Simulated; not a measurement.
C$_{2}$H$_{4}$BF (charge +1, doublet)

Input

```
crystal:
  periodic: [false, false, false]
  atoms:
    - symbol: C
      position_ang: [-1.849980, -0.043493, 1.959122]
    - symbol: C
      position_ang: [-0.812424, -0.030725, 0.905751]
    - symbol: B
      position_ang: [-0.121040, -0.297043, 2.250750]
    - symbol: F
      position_ang: [0.679144, -0.522348, 3.190610]
    - symbol: H
      position_ang: [-2.186565, 0.890137, 2.429673]
    - symbol: H
      position_ang: [-2.415847, -0.958234, 2.181401]
    - symbol: H
      position_ang: [-0.529687, 0.942727, 0.470714]
    - symbol: H
      position_ang: [-0.757782, -0.895975, 0.223732]
basis:
  gaussian: {orbitals: def2-TZVPD}
output: {forces: true, orbitals: {seedname: orbitals}}
hamiltonian: {xc: {name: PBE0}}
magnetization: {spin_polarized: true, initial_magnetization: 1}
total_charge: 1
```

Launched as:

```sh
dft run input.yaml --threads 1 --pin off --max-ram 2610MiB --events-out events.jsonl --progress --plain --runs-dir runs
```

Geometry: B3LYP-D3(BJ)/def2-SVP.

These are results of isolated molecule in a Gaussian basis; Kohn-Sham density functional theory, functional PBE0, not measurements.

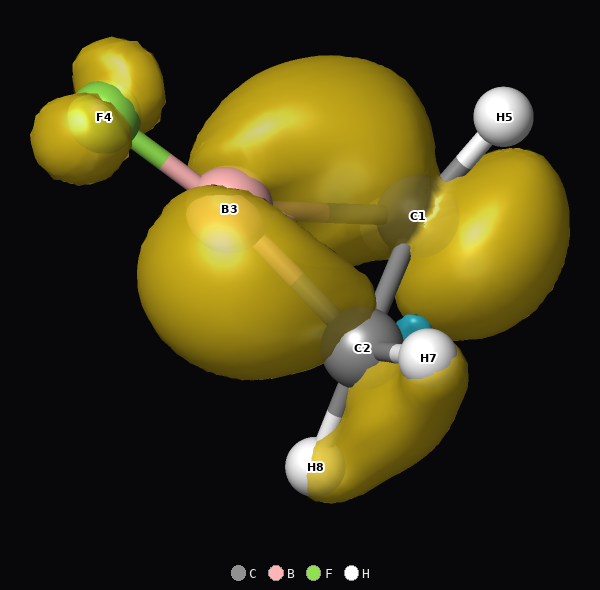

Figure 1. Isosurfaces of the spin density (α minus β) at +0.03 (yellow) and −0.03 e/Å³ (cyan), seen at a tilt.

### Describe the spin distribution.

The unpaired spin (1 electron) lies mostly on C1 (about 0.4), B3 (about 0.3), C2 (about 0.1) and F4 (about 0.1), in electrons by Hirshfeld's partition.

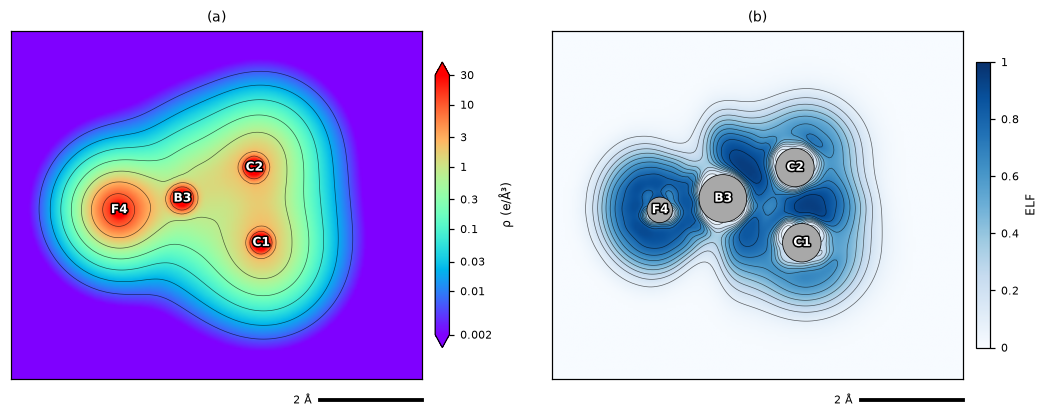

Figure 2. (a) electron density; (b) ELF on the plane of atoms C1, B3 and C2. Grey discs cover the atomic cores in the ELF map.

### What do the fields say about this system?

- The section cuts through C, B and F sites.
- B–F (1.25 Å): ρ at the midpoint is about 2.7 e/Å³; the ELF peaks at about 0.85 between the atoms: a polar covalent bond.
- C–C (1.48 Å): the density is about 1.8 e/Å³ at the midpoint; the ELF peaks at about 0.95 between the atoms; a covalent bond.
- C–B (1.54 Å): the density is about 1.4 e/Å³ at the midpoint; the ELF peaks at about 0.90 between the atoms (localised, covalent bonding).
- C–B (1.77 Å): ρ is about 0.88 e/Å³ halfway; the ELF peaks at about 0.80 between the atoms; a covalent bond.
- The ELF also peaks beside F4, away from the bonds: non-bonding electrons, paired or unpaired.

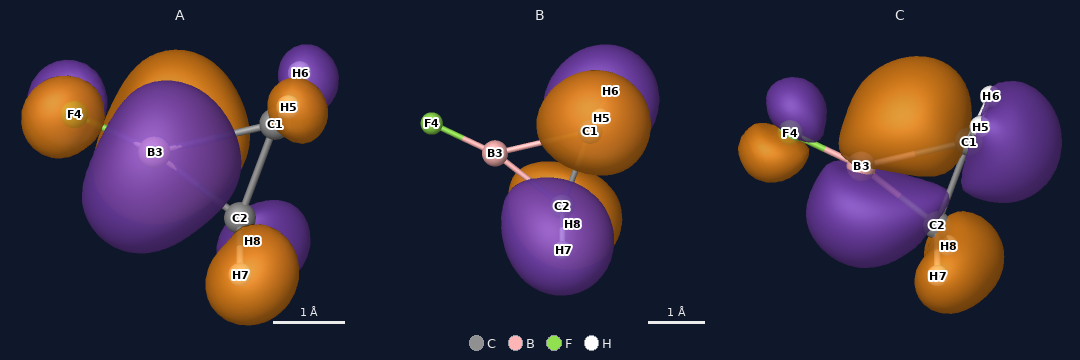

Figure 3. Three frontier orbitals at ±0.1 Å⁻³ᐟ² (orange and purple are the two phases), in no order.

### Which picture is the HOMO−1, the HOMO and the LUMO? All are α orbitals.

B is the HOMO−1 (α) (−17.32 eV). Its weight (Hirshfeld) is mainly on C1 (about 25 %), C2 (about 25 %), H6 (about 10 %), H5 (about 10 %), H7 (about 10 %) and H8 (about 10 %). C is the HOMO (α) (−13.99 eV). It lies mainly on C1 (about 35 %), B3 (about 25 %), C2 (about 20 %) and F4 (about 10 %). A is the LUMO (α) (−7.45 eV). By Hirshfeld shares it lies mainly on B3 (about 55 %), F4 (about 15 %) and C2 (about 10 %).

### What is the gap between the highest occupied and lowest empty α orbitals?

6.54 eV between the orbital energies.

Time and hardware: the run behind this (8 atoms in its input) took 20 s (wall time) on one thread of AMD EPYC (Zen 3). The host was shared, and the program was a development build.
